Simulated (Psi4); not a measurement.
**ZnH2O (SMILES [OH][ZnH]): B3LYP/aug-cc-pVDZ**

Aim: the energy change on altering one bond length of ZnH2O at B3LYP/aug-cc-pVDZ, from 2 runs. The job is set up through a QCSchema input.

The results are computed with Psi4 1.11.

3 further runs of the same task are left out: 3 set aside as unsound or not needed.

### Step 1. The system as given

ZnH2O has 4 atoms, charge 0, and is taken as a singlet. SMILES: `[OH][ZnH]`. The shape is that of a PBE0-D4/def2-TZVP optimisation.

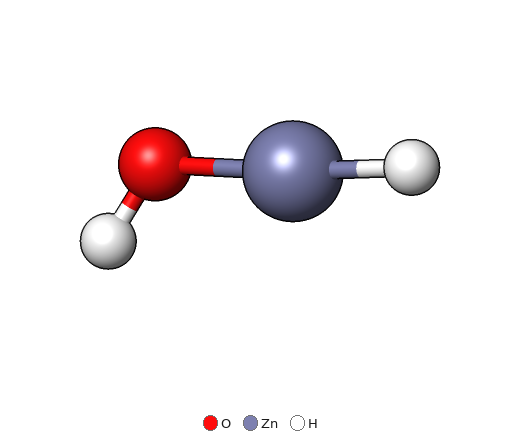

Viewed from a chosen angle; oxygen red, zinc blue, hydrogen white.

### Step 2. The energy at B3LYP/aug-cc-pVDZ

job.json reads:

```json
{
 "schema_name": "qcschema_input",
 "schema_version": 1,
 "molecule": {
  "schema_name": "qcschema_molecule",
  "schema_version": 2,
  "symbols": ["O", "Zn", "H", "H"],
  "geometry": [0.72414305, -1.84493962, 1.03179046, 0.13757206, 1.12117451, -0.41781845, -0.57674441, -3.09990673, 0.94221745, -0.1800909, 3.70991033, -1.59473988],
  "molecular_charge": 0,
  "molecular_multiplicity": 1,
  "fix_symmetry": "c1"
 },
 "driver": "energy",
 "model": {
  "method": "b3lyp",
  "basis": "aug-cc-pVDZ"
 },
 "keywords": {
  "reference": "rks",
  "puream": true,
  "e_convergence": 1e-09,
  "d_convergence": 1e-08,
  "scf_type": "pk",
  "dft_radial_points": 99,
  "dft_spherical_points": 590,
  "scf_properties": ["QUADRUPOLE", "LOWDIN_CHARGES", "MULLIKEN_CHARGES"]
 }
}
```

The run is started by

```
$ psi4 --qcschema job.json -n 1 --memory 1600MB
```

stdout:

```text
[...]
  Running in c1 symmetry.
[...]
  Nuclear repulsion =   94.584574490738035
[...]
  Multiplicity = 1
[...]
  Nalpha       = 20
  Nbeta        = 20
[...]
    Number of basis functions: 100
[...]
   @RKS iter   1: -1853.30400649812623   -4.92106e-01   4.01767e-02 ADIIS/DIIS
[...]
   @RKS iter  13: -1855.93735964151165    4.54747e-13   1.32894e-09 DIIS
[...]
    Orbital Energies [Eh]
    ---------------------
    Doubly Occupied:
       1A   -347.274986     2A    -42.227707     3A    -37.206915
       4A    -37.206455     5A    -37.203635     6A    -19.125541
       7A     -4.843008     8A     -3.235217     9A     -3.234090
      10A     -3.229122    11A     -0.956756    12A     -0.545137
      13A     -0.517220    14A     -0.515601    15A     -0.515471
      16A     -0.514717    17A     -0.435213    18A     -0.344421
      19A     -0.312700    20A     -0.295101
[...]
  @RKS Final Energy: -1855.93735964151165
   => Energetics <=
    Nuclear Repulsion Energy =             94.5845744907380350
    One-Electron Energy =               -2775.8458663526171222
    Two-Electron Energy =                 890.1701969135170884
    DFT Exchange-Correlation Energy =     -64.8462646931494504
    Empirical Dispersion Energy =           0.0000000000000000
    VV10 Nonlocal Energy =                  0.0000000000000000
    Total Energy =                      -1855.9373596415116481
[...]
 Multipole Moments:
 ------------------------------------------------------------------------------------
     Multipole            Electronic (a.u.)      Nuclear  (a.u.)        Total (a.u.)
 ------------------------------------------------------------------------------------
 L = 1.  Multiply by 2.5417464519 to convert [e a0] to [Debye]
 Dipole X            :         -0.0775800           -0.4117220           -0.4893020
 Dipole Y            :          1.5194686           -1.3983409            0.1211277
 Dipole Z            :         -0.6415273            0.3711492           -0.2703781
 Magnitude           :                                                    0.5720076
 L = 2.  Multiply by 1.3450342976 to convert [e a0^2] to [Debye ang]
 Quadrupole XX       :        -17.8614179            3.0329222          -14.8284958
 Quadrupole XY       :         11.7887047           -9.3905282            2.3981765
[...]
  Mulliken Charges: (a.u.)
   Center  Symbol    Alpha    Beta     Spin     Total
       1     O     4.19925  4.19925  0.00000 -0.39851
       2    ZN    14.91190 14.91190  0.00000  0.17620
       3     H     0.48589  0.48589  0.00000  0.02823
       4     H     0.40296  0.40296  0.00000  0.19408
   Total alpha = 20.00000, Total beta = 20.00000, Total charge =  0.00000
  Lowdin Charges: (a.u.)
   Center  Symbol    Alpha    Beta     Spin     Total
       1     O     4.06240  4.06240  0.00000 -0.12480
       2    ZN    14.75298 14.75298  0.00000  0.49404
[...]
```

The result, in JSON:

```text
{
 "driver": "energy",
 "model": {
  "method": "b3lyp",
  "basis": "aug-cc-pVDZ"
 },
 "success": true,
 "return_result": -1855.9373596415116,
 "properties": {
  "calcinfo_nbasis": 100,
  "calcinfo_nmo": 100,
  "calcinfo_nalpha": 20,
  "calcinfo_nbeta": 20,
  "calcinfo_natom": 4,
  "nuclear_repulsion_energy": 94.58457449073804,
  "return_energy": -1855.9373596415116,
  "scf_one_electron_energy": -2775.845866352617,
  "scf_two_electron_energy": 890.1701969135171,
  "scf_xc_energy": -64.84626469314945,
  "scf_dipole_moment": [-0.4893019662279011, 0.12112770542343654, -0.2703781357400139],
  "scf_total_energy": -1855.9373596415116,
  "scf_iterations": 13
 }
}
```

Run time: 41 s. Hardware: 1 thread of Intel Xeon 6975P-C (Granite Rapids), shared host; peak memory 1.7 GiB.

### Step 3. The distorted shape: energy and forces at B3LYP/aug-cc-pVDZ

job.json reads:

```json
{
 "schema_name": "qcschema_input",
 "schema_version": 1,
 "molecule": {
  "schema_name": "qcschema_molecule",
  "schema_version": 2,
  "symbols": ["O", "Zn", "H", "H"],
  "geometry": [1.76479633, -0.84102072, 1.1034451, 1.17822534, 2.1250934, -0.34616381, -0.57674441, -3.09990673, 0.94221745, 0.86056238, 4.71382922, -1.52308524],
  "molecular_charge": 0,
  "molecular_multiplicity": 1,
  "fix_symmetry": "c1",
  "fix_com": true,
  "fix_orientation": true
 },
 "driver": "gradient",
 "model": {
  "method": "b3lyp",
  "basis": "aug-cc-pVDZ"
 },
 "keywords": {
  "puream": true,
  "e_convergence": 1e-09,
  "d_convergence": 1e-08,
  "scf_type": "pk",
  "dft_radial_points": 99,
  "dft_spherical_points": 590
 }
}
```

The run is started by

```
$ psi4 --qcschema job.json -n 1 --memory 1600MB
```

stdout:

```text
[...]
  Running in c1 symmetry.
[...]
  Nuclear repulsion =   91.224114279700842
[...]
  Multiplicity = 1
[...]
  Nalpha       = 20
  Nbeta        = 20
[...]
    Number of basis functions: 100
[...]
   @RKS iter   1: -1852.96324407614520   -3.85966e-01   4.05334e-02 DIIS/ADIIS
[...]
   @RKS iter  14: -1855.79573353627575   -1.09139e-11   4.24737e-09 DIIS
[...]
    Orbital Energies [Eh]
    ---------------------
    Doubly Occupied:
       1A   -347.275553     2A    -42.228562     3A    -37.207843
       4A    -37.207013     5A    -37.204610     6A    -19.162032
       7A     -4.843542     8A     -3.235820     9A     -3.234083
      10A     -3.229955    11A     -0.896281    12A     -0.526086
      13A     -0.516786    14A     -0.516039    15A     -0.515145
      16A     -0.514522    17A     -0.362590    18A     -0.338237
      19A     -0.306822    20A     -0.287465
[...]
  @RKS Final Energy: -1855.79573353627575
   => Energetics <=
    Nuclear Repulsion Energy =             91.2241142797008422
    One-Electron Energy =               -2769.2074767508720470
    Two-Electron Energy =                 886.8783507369012113
    DFT Exchange-Correlation Energy =     -64.6907218020054415
    Empirical Dispersion Energy =           0.0000000000000000
    VV10 Nonlocal Energy =                  0.0000000000000000
    Total Energy =                      -1855.7957335362757476
[...]
 Multipole Moments:
 ------------------------------------------------------------------------------------
     Multipole            Electronic (a.u.)      Nuclear  (a.u.)        Total (a.u.)
 ------------------------------------------------------------------------------------
 L = 1.  Multiply by 2.5417464519 to convert [e a0] to [Debye]
 Dipole X            :        -50.2872634           49.7489488           -0.5383146
 Dipole Y            :        -58.5941811           58.6385587            0.0443776
 Dipole Z            :          1.8762267           -2.1382213           -0.2619946
 Magnitude           :                                                    0.6003276
[...]
  -Total Gradient:
     Atom            X                  Y                   Z
    ------   -----------------  -----------------  -----------------
       1        0.055345283825     0.072396751304    -0.003771469259
       2        0.008049125650    -0.003755377959     0.005149354054
       3       -0.062698570591    -0.067708079289    -0.001435263582
       4       -0.000703185711    -0.000943334165     0.000058052102
[...]
```

The result, in JSON:

```text
{
 "driver": "gradient",
 "model": {
  "method": "b3lyp",
  "basis": "aug-cc-pVDZ"
 },
 "success": true,
 "return_result": [0.05534528382464332, 0.07239675130356635, -0.003771469258705272, 0.00804912564989364, -0.003755377958606025, 0.005149354054000103, -0.06269857059125898, -0.06770807928912376, -0.0014352635818281668, -0.0007031857114616642, -0.0009433341649601051, 5.805210158869867e-05],
 "properties": {
  "calcinfo_nbasis": 100,
  "calcinfo_nmo": 100,
  "calcinfo_nalpha": 20,
  "calcinfo_nbeta": 20,
  "calcinfo_natom": 4,
  "nuclear_repulsion_energy": 91.22411427970084,
  "return_energy": -1855.7957335362757,
  "return_gradient": [0.05534528382464332, 0.07239675130356635, -0.003771469258705272, 0.00804912564989364, -0.003755377958606025, 0.005149354054000103, -0.06269857059125898, -0.06770807928912376, -0.0014352635818281668, -0.0007031857114616642, -0.0009433341649601051, 5.805210158869867e-05],
  "scf_one_electron_energy": -2769.207476750872,
  "scf_two_electron_energy": 886.8783507369012,
  "scf_xc_energy": -64.69072180200544,
  "scf_dipole_moment": [-0.5383146345728065, 0.0443776405847629, -0.26199462304037446],
  "scf_total_energy": -1855.7957335362757,
  "scf_total_gradient": [0.05534528382464332, 0.07239675130356635, -0.003771469258705272, 0.00804912564989364, -0.003755377958606025, 0.005149354054000103, -0.06269857059125898, -0.06770807928912376, -0.0014352635818281668, -0.0007031857114616642, -0.0009433341649601051, 5.805210158869867e-05],
  "scf_iterations": 14
 }
}
```

Wall time 2.8 min (1 thread of Intel Xeon 6975P-C (Granite Rapids), shared host); peak memory 1.7 GiB.

### Step 4. What came out

At B3LYP/aug-cc-pVDZ:

```
                                                         quantity           value
                                        first shape: total energy  -1855.93736 Eh
                                       first shape: dipole moment          1.45 D
                                         first shape: HOMO energy        -8.03 eV
                                         first shape: LUMO energy        -0.94 eV
                                       first shape: HOMO–LUMO gap         7.09 eV
                                    distorted shape: total energy  -1855.79573 Eh
                                   distorted shape: dipole moment          1.53 D
                                     distorted shape: HOMO energy        -7.82 eV
                                     distorted shape: LUMO energy        -3.74 eV
                                   distorted shape: HOMO–LUMO gap         4.08 eV
                        distorted shape: largest force on an atom      4.746 eV/Å
energy change with the O1–H3 bond stretched from 0.958 to 1.724 Å        3.854 eV
```

What this shows: With the O1–H3 bond stretched from 0.958 to 1.724 Å the energy rises by 3.85 eV (372 kJ/mol). The first shape isn't relaxed at this level, so the change isn't measured from a minimum. A restricted reference can't describe the breaking bond well at this length.
